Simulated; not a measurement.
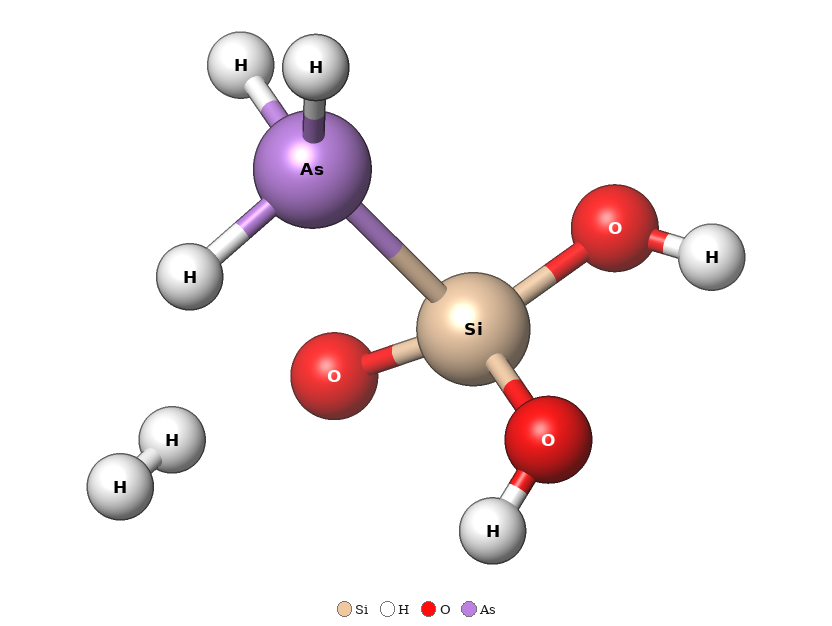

Geometry: start. Method: RKS PBE0-D4/def2-SVP.

Question: What is the dipole moment?

Answer: 4.21 D.

Timing: the PBE0-D4/def2-SVP run behind this (12 atoms in its input) took 3.2 min of wall time on 8 threads of Intel Xeon at 2.5 GHz. The host was shared with other jobs. The program was a development build.
